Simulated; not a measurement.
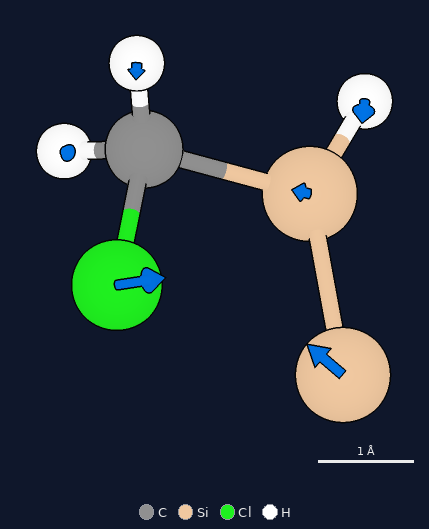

A relaxation of CH$_{3}$ClSi$_{2}$. The starting structure is drawn; blue arrows show the displacements, magnified 10 times. The two geometries are superimposed by the best rigid fit.

Style: ball-and-stick. Shown at a tilt.

It is one of the separated reactants of a reaction.

Method: RKS PBE0-D4/def2-TZVP. (force threshold 0.005 eV/Å; at most 200 steps)

Describe the change and its energy.

The atom that moves furthest after the best rigid fit is the Cl atom (0.064 Å). By element the largest moves are Cl 0.064 Å, Si 0.052 Å, H 0.030 Å, C 0.001 Å. Among the contacts that change: Cl–Si 2.654 → 2.554 Å, C–Cl 1.850 → 1.816 Å, Si–Si 2.231 → 2.199 Å, C–Si 1.924 → 1.902 Å. Over 5 geometry steps the energy falls by 4.71 kJ/mol. Largest force component: 0.6 eV/Å at the start, 0.00073 eV/Å at the end.

The PBE0-D4/def2-TZVP run behind this (7 atoms in its input) took 26 s of wall time on 2 threads of Arm Neoverse V2. The command was `dft run in.yaml --threads 2 --pin off --events-out ev --progress --plain --max-ram 4352MiB`. The host was shared, and the program was a development build.
